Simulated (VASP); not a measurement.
# CdS beside CdSe: band line-up

The map shows the density of states layer by layer in a superlattice of CdS and CdSe, 24 atoms joined at (110) planes. Computed with LDA in VASP (a plane-wave cutoff of 420 eV and 6 × 4 × 1 k-points). The diagram gives the band edges of the two bulk crystals, lined up by the potentials at the atomic cores on either side of the contact; the numbers are gaps in eV. For HSE06 the line-up is the same and the bulk edges are recomputed.

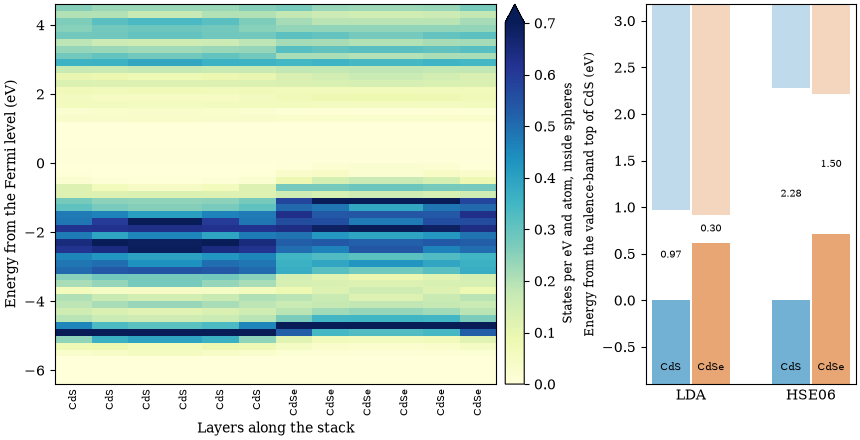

LDA puts the valence-band top of CdSe 0.62 eV above that of CdS and its conduction-band bottom 0.06 eV below. HSE06 puts the valence-band top of CdSe 0.71 eV above that of CdS and its conduction-band bottom 0.07 eV below. Where a computed gap is too small, the real conduction edge lies higher than drawn, which can change the order of the edges. The superlattice itself has a gap of 0.39 eV; its lowest empty states are too few to show in the map. Both share the in-plane lattice of CdS, so CdSe is strained, which shifts its edges. Spin–orbit coupling is left out.

The run (VASP, SCF and DOS, LDA, Cd2SeS, 24 atoms, k-mesh 6×4×1, cutoff 420 eV) took 3.1 min on 4 MPI ranks of AMD EPYC 9R45 (Zen 5), shared host.
